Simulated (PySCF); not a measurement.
**F₅H₁₀N₅Si₅: density, localisation and related maps**

```xyz
25

F     2.7243   -1.1845   -2.1883
Si    2.4173   -0.2471   -0.9092
N     1.6722    1.1535   -1.5861
Si    0.7341    2.3368   -0.7688
F     1.4934    2.6819    0.6097
N    -0.8235    1.7833   -0.2752
Si   -1.8849    0.7166   -1.1047
F    -1.2944    0.5413   -2.5942
N    -1.9188   -0.8871   -0.4716
Si   -2.1203   -1.3468    1.1692
F    -2.7784   -0.0462    1.8662
N    -0.6276   -1.7080    1.9447
Si    0.9012   -0.9399    1.7038
F     1.8647   -1.7594    2.7161
N     1.4086   -1.2206    0.0889
H     3.6750    0.0856   -0.2729
H     1.4929    1.0929   -2.5748
H     0.6848    3.5550   -1.5568
H    -1.1074    2.0256    0.6588
H    -3.2139    1.2827   -1.2499
H    -1.6419   -1.6138   -1.1081
H    -3.0598   -2.4383    1.3438
H    -0.6968   -2.2204    2.8085
H     1.0276    0.4436    2.1012
H     1.0606   -2.0629   -0.3413
```

Geometry: GFN2-xTB.

Computed with PySCF 2.14.0, PBE0/6-31G*, SCF density, gas phase, non-relativistic.

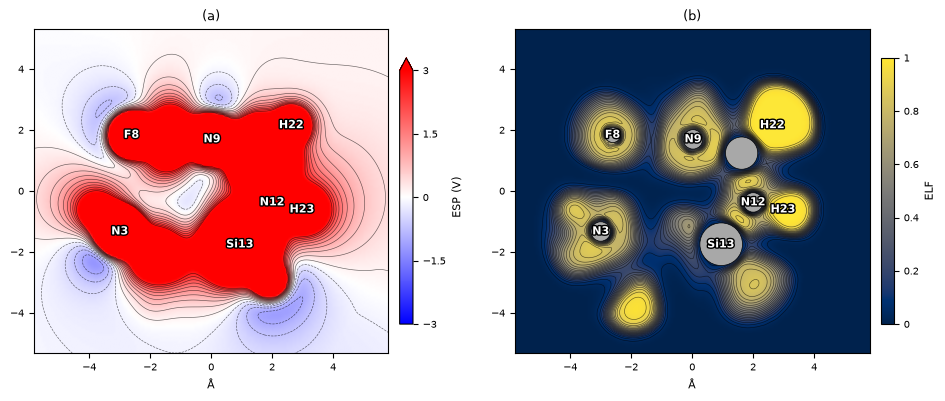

Figure 1. (a) electrostatic potential; (b) ELF on the plane of atoms Si13, N12 and H23. Grey discs cover the atomic cores in the ELF map.

> What do the fields say about this system?

The plane passes through N, F, Si and H nuclei. Si–N (1.73 Å): the ELF peaks at about 0.90 between the atoms: a shared but strongly polarised pair. N–H (1.01 Å): the ELF climbs to about 1 towards the hydrogen, as it does in any bond to H; a covalent bond by its length. The ELF also peaks beside F14, N3, F8 and N9, away from the bonds: lone-pair regions. In this plane, outside the dense part of the molecule, the potential is most negative (−1.2 V) near N3.

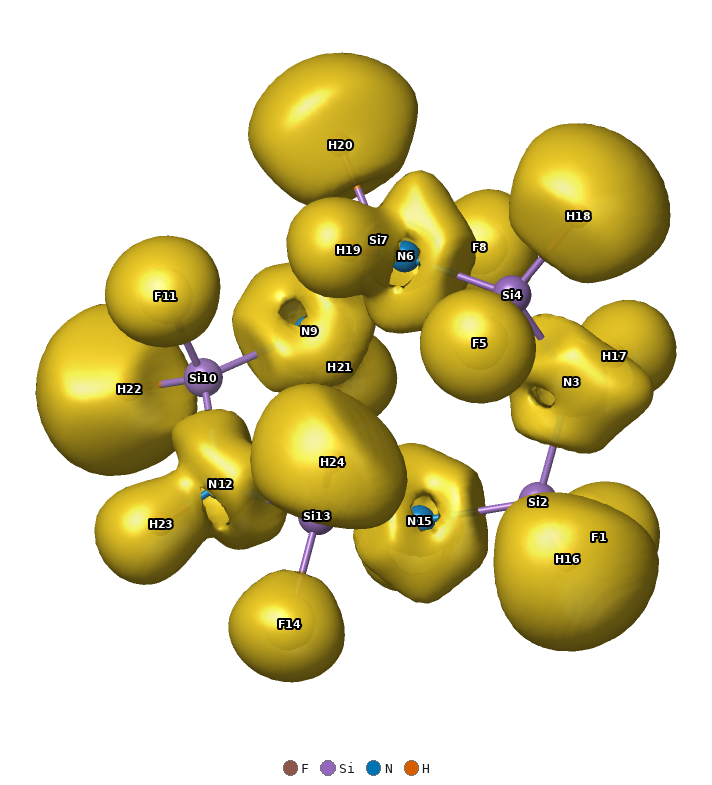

Figure 2. Isosurface of the electron localisation function at 0.75 (yellow), seen at a tilt. Core shells and regions of very low density are left out.

> What do the ELF domains correspond to?

At this value the surface marks out five regions around hydrogen nuclei, five regions wrapped around F (its lone pairs, merged into a ring or cap) and five joined regions spread over several atoms (H, N), in which their bonds and any lone pairs are merged. Along the contacts the grid gives the following. Si–F (1.61 Å): the ELF peaks at about 0.85 in the valence shell of F, 0.5 Å from its nucleus, and is about 0.50 at the midpoint. Si–N (1.72 Å): the ELF peaks at about 0.90 between the atoms, as expected for a polar covalent bond.

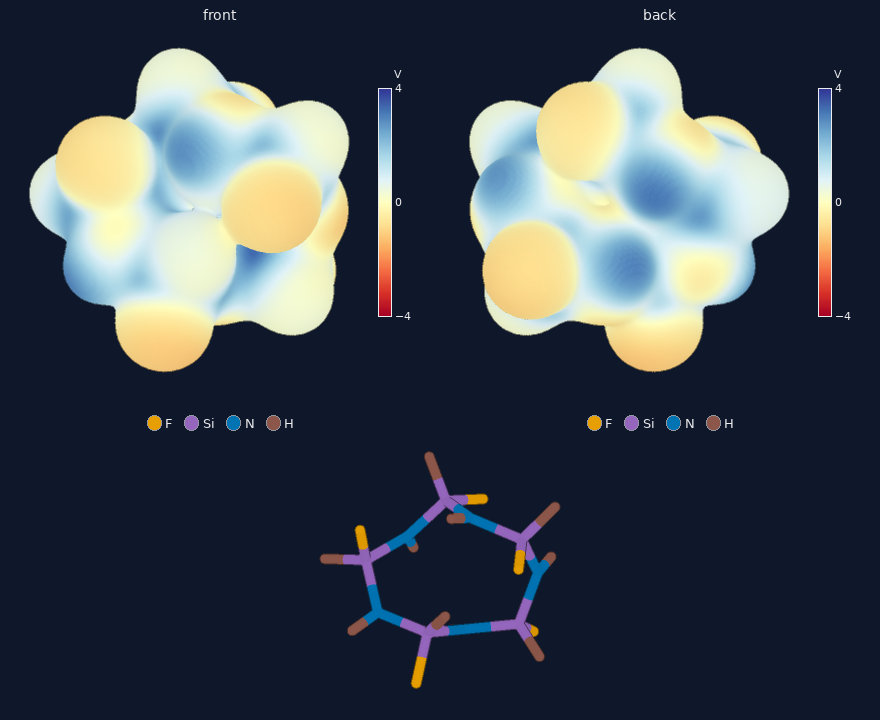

Figure 3. The molecular electrostatic potential painted on the density surface at 0.004 e/bohr³, seen from the front and from behind; red is negative and blue positive. The bare structure is drawn below in the same view.

> Describe the electrostatic potential map.

The most negative region (about −1.1 V) lies over F14, the most positive (about +3.0 V) over Si2, H21 and H25.

> What dipole moment does the calculation give?

Its dipole moment is 2.48 D.

Time and hardware: the PBE0/6-31G* NMR shielding run behind this (25 atoms in its input) needed 2 min on one thread of Arm Neoverse V1, with a peak memory of 1.4 GiB. The host was shared, so the time is rough.
